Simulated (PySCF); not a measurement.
# SbC⁻: the SCF solver's settings

Aim: find out which solver settings change the answer for SbC⁻.

Computed with PySCF 2.14.0. Level: method and basis as typed in the scripts.

5 further runs of the same task are left out: 2 for a known fault of the program, 3 that didn't finish.

## 1. Starting geometry

SbC⁻: 2 atoms, charge -1, spin multiplicity 1.

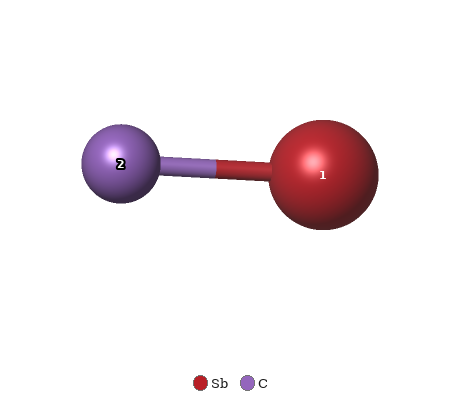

Start geometry, drawn with antimony red, carbon purple; atoms are numbered from 1 in the order of the file.

## 2. Base script

File input.py:

```python
from pyscf import gto, scf

mol = gto.M(
    atom='Sb 0 0 0; C 0 0 2.175',
    basis='lanl2dz',
    ecp={'Sb': 'lanl2dz'},
    charge=-1,
    spin=0,
    symmetry=True,
    verbose=3,
)
mf = scf.RHF(mol)
mf.kernel()
mf.mulliken_pop()
mf.dip_moment()
print('orbital energies (hartree):', mf.mo_energy[..., max(0, mol.nelec[1]-3):mol.nelec[0]+3].round(4))
```

Run with:

```bash
python input.py
```

The log of this run is left out.

In short: E(SCF) = -42.943396 Eh.

The bond length is a typed value, not an optimised one. The dipole of an ion depends on the origin.

## 3. Level shift 1 hartree

Run 1 changes level shift: none → 1 hartree.

input.py: that of step 2 with these lines changed.

```diff
@@ -12,2 +12,3 @@
 mf = scf.RHF(mol)
+mf.level_shift = 1.0
 mf.kernel()
```

Run with:

```bash
python input.py
```

Output:

```text
converged SCF energy = -42.9433959308716
 ** Mulliken pop  **
pop of  0 Sb 5s           0.50078
pop of  0 Sb 6s           1.37143
pop of  0 Sb 5px          0.52641
pop of  0 Sb 5py          0.52641
pop of  0 Sb 5pz          0.52554
pop of  0 Sb 6px          0.84831
pop of  0 Sb 6py          0.84831
pop of  0 Sb 6pz          0.25288
pop of  1 C 1s            1.99990
pop of  1 C 2s            0.89874
pop of  1 C 3s            1.01779
pop of  1 C 2px           0.31656
pop of  1 C 2py           0.31656
pop of  1 C 2pz           1.00549
pop of  1 C 3px           0.30872
pop of  1 C 3py           0.30872
pop of  1 C 3pz           0.42745
 ** Mulliken atomic charges  **
charge of    0Sb =     -0.40008
charge of    1C =     -0.59992

WARN: System has nonzero charge -1; the dipole moment is origin-dependent.
Location of origin: [0. 0. 0.]

Dipole moment(X, Y, Z, Debye):  0.00000,  0.00000, -5.29274
orbital energies (hartree): [-0.132  -0.0672 -0.0672  0.2424  0.2424  0.3225]
```

Run time: 0.65 s. Hardware: 1 thread, shared host.

Outcome: E(SCF) = -42.943396 Eh (no change).

## 4. Point-group symmetry off

Run 2 changes point-group symmetry: on → off.

input.py: that of step 2 with these lines changed.

```diff
@@ -8,3 +8,2 @@
     spin=0,
-    symmetry=True,
     verbose=3,
```

Run with:

```bash
python input.py
```

Output:

```text
converged SCF energy = -42.9433959316672
 ** Mulliken pop  **
pop of  0 Sb 5s           0.50078
pop of  0 Sb 6s           1.37144
pop of  0 Sb 5px          0.52640
pop of  0 Sb 5py          0.52640
pop of  0 Sb 5pz          0.52552
pop of  0 Sb 6px          0.84829
pop of  0 Sb 6py          0.84829
pop of  0 Sb 6pz          0.25287
pop of  1 C 1s            1.99990
pop of  1 C 2s            0.89875
pop of  1 C 3s            1.01779
pop of  1 C 2px           0.31658
pop of  1 C 2py           0.31658
pop of  1 C 2pz           1.00550
pop of  1 C 3px           0.30873
pop of  1 C 3py           0.30873
pop of  1 C 3pz           0.42745
 ** Mulliken atomic charges  **
charge of    0Sb =     -0.40001
charge of    1C =     -0.59999

WARN: System has nonzero charge -1; the dipole moment is origin-dependent.
Location of origin: [0. 0. 0.]

Dipole moment(X, Y, Z, Debye):  0.00000, -0.00000, -5.29352
orbital energies (hartree): [-0.132  -0.0672 -0.0672  0.2424  0.2424  0.3225]
```

It took 0.56 s on 1 thread, shared host.

Result: E(SCF) = -42.943396 Eh (no change).

## 5. Damping 0.95

Run 3 changes damping: none → 0.95.

input.py: that of step 2 with these lines changed.

```diff
@@ -12,2 +12,4 @@
 mf = scf.RHF(mol)
+mf.damp = 0.95
+mf.diis_start_cycle = 8
 mf.kernel()
```

Run with:

```bash
python input.py
```

Output:

```text
converged SCF energy = -42.9433959316883
 ** Mulliken pop  **
pop of  0 Sb 5s           0.50078
pop of  0 Sb 6s           1.37144
pop of  0 Sb 5px          0.52641
pop of  0 Sb 5py          0.52641
pop of  0 Sb 5pz          0.52552
pop of  0 Sb 6px          0.84830
pop of  0 Sb 6py          0.84830
pop of  0 Sb 6pz          0.25287
pop of  1 C 1s            1.99990
pop of  1 C 2s            0.89875
pop of  1 C 3s            1.01779
pop of  1 C 2px           0.31657
pop of  1 C 2py           0.31657
pop of  1 C 2pz           1.00551
pop of  1 C 3px           0.30872
pop of  1 C 3py           0.30872
pop of  1 C 3pz           0.42745
 ** Mulliken atomic charges  **
charge of    0Sb =     -0.40002
charge of    1C =     -0.59998

WARN: System has nonzero charge -1; the dipole moment is origin-dependent.
Location of origin: [0. 0. 0.]

Dipole moment(X, Y, Z, Debye):  0.00000,  0.00000, -5.29335
orbital energies (hartree): [-0.132  -0.0672 -0.0672  0.2424  0.2424  0.3225]
```

Wall time 0.58 s (1 thread, shared host).

Result: E(SCF) = -42.943396 Eh (no change).

The script also starts DIIS later, which adds to the count of cycles.

## 6. Level shift 0.3 hartree

Run 4 changes level shift: none → 0.3 hartree.

input.py: that of step 2 with these lines changed.

```diff
@@ -12,2 +12,3 @@
 mf = scf.RHF(mol)
+mf.level_shift = 0.3
 mf.kernel()
```

Run with:

```bash
python input.py
```

Output:

```text
converged SCF energy = -42.943395931522
 ** Mulliken pop  **
pop of  0 Sb 5s           0.50078
pop of  0 Sb 6s           1.37143
pop of  0 Sb 5px          0.52641
pop of  0 Sb 5py          0.52641
pop of  0 Sb 5pz          0.52553
pop of  0 Sb 6px          0.84830
pop of  0 Sb 6py          0.84830
pop of  0 Sb 6pz          0.25288
pop of  1 C 1s            1.99990
pop of  1 C 2s            0.89874
pop of  1 C 3s            1.01779
pop of  1 C 2px           0.31657
pop of  1 C 2py           0.31657
pop of  1 C 2pz           1.00550
pop of  1 C 3px           0.30872
pop of  1 C 3py           0.30872
pop of  1 C 3pz           0.42745
 ** Mulliken atomic charges  **
charge of    0Sb =     -0.40005
charge of    1C =     -0.59995

WARN: System has nonzero charge -1; the dipole moment is origin-dependent.
Location of origin: [0. 0. 0.]

Dipole moment(X, Y, Z, Debye):  0.00000,  0.00000, -5.29309
orbital energies (hartree): [-0.132  -0.0672 -0.0672  0.2424  0.2424  0.3225]
```

It took 0.6 s on 1 thread, shared host.

Outcome: E(SCF) = -42.943396 Eh (no change).

## 7. Initial guess huckel

Run 5 changes initial guess: minao → huckel.

input.py: that of step 2 with these lines changed.

```diff
@@ -12,2 +12,3 @@
 mf = scf.RHF(mol)
+mf.init_guess = 'huckel'
 mf.kernel()
```

Run with:

```bash
python input.py
```

Output:

```text
converged SCF energy = -42.9433959316964
 ** Mulliken pop  **
pop of  0 Sb 5s           0.50078
pop of  0 Sb 6s           1.37144
pop of  0 Sb 5px          0.52640
pop of  0 Sb 5py          0.52640
pop of  0 Sb 5pz          0.52552
pop of  0 Sb 6px          0.84830
pop of  0 Sb 6py          0.84830
pop of  0 Sb 6pz          0.25287
pop of  1 C 1s            1.99990
pop of  1 C 2s            0.89875
pop of  1 C 3s            1.01779
pop of  1 C 2px           0.31657
pop of  1 C 2py           0.31657
pop of  1 C 2pz           1.00551
pop of  1 C 3px           0.30872
pop of  1 C 3py           0.30872
pop of  1 C 3pz           0.42745
 ** Mulliken atomic charges  **
charge of    0Sb =     -0.40002
charge of    1C =     -0.59998

WARN: System has nonzero charge -1; the dipole moment is origin-dependent.
Location of origin: [0. 0. 0.]

Dipole moment(X, Y, Z, Debye):  0.00000,  0.00000, -5.29337
orbital energies (hartree): [-0.132  -0.0672 -0.0672  0.2424  0.2424  0.3225]
```

Run time: 0.59 s. Hardware: 1 thread, shared host.

This run: E(SCF) = -42.943396 Eh (no change).

## 8. Side by side

| run | E(SCF) (hartree) | from base (eV) |
| --- | --- | --- |
| base | -42.943396 | 0 |
| level shift 1 hartree | -42.943396 | 0.0000 |
| point-group symmetry off | -42.943396 | 0.0000 |
| damping 0.95 | -42.943396 | 0.0000 |
| level shift 0.3 hartree | -42.943396 | 0.0000 |
| initial guess huckel | -42.943396 | 0.0000 |

Wall time on 1 thread, shared host, start-up included: base 0.57 s; level shift 1 hartree 0.65 s; point-group symmetry off 0.56 s; damping 0.95 0.58 s; level shift 0.3 hartree 0.6 s; initial guess huckel 0.59 s.

In words: No change of the SCF energy comes from level shift 1 hartree or point-group symmetry off or damping 0.95 or level shift 0.3 hartree or initial guess huckel.
